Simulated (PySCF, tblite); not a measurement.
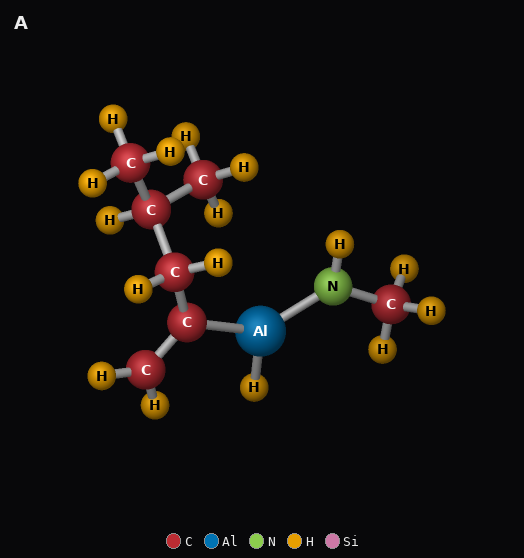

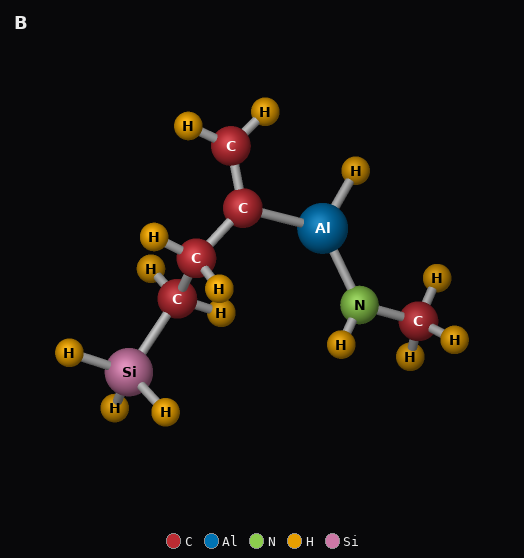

Two related species, optimised with GFN2-xTB; properties computed with PySCF 2.14.0. Both: charge 0, singlet.

Question. Identify both.

Answer. A is C7H16AlN, B is C5H14AlNSi.

Compare them. With PBE0/pcSseg-1: dipole moment (D), HOMO–LUMO gap (eV), HOMO energy (Kohn–Sham orbital) (eV), shielding of N (ppm), Hirshfeld charge of N (e), IAO charge of N (e). With GFN2-xTB: mean N–Al length (Å), mean N–C length (Å), mean N–H length (Å).

```csv
quantity,A,B
dipole moment (D),1.41,0.94
HOMO–LUMO gap (eV),5.99,6.07
HOMO energy (Kohn–Sham orbital) (eV),−6.61,−6.76
shielding of N (ppm),198.4,197.7
Hirshfeld charge of N (e),−0.30,−0.30
IAO charge of N (e),−0.68,−0.67
mean N–Al length (Å),1.789,1.790
mean N–C length (Å),1.460,1.460
mean N–H length (Å),1.016,1.017
```

Each is one conformer, and GFN2-xTB frequency runs at these geometries show minima.

The geometry is semi-empirical. Around Al, Si such bond lengths and angles can be off by a tenth of an ångström or more and by several degrees, and values that hang on the shape move with them.

Wall-clock times with 22 to 25 atoms in the input: PBE0/pcSseg-1 NMR shielding in PySCF (2 runs), 45 to 55 s each. They ran on one thread of Arm Neoverse V2. The times give a sense of scale. The hosts were shared, so the times are rough.
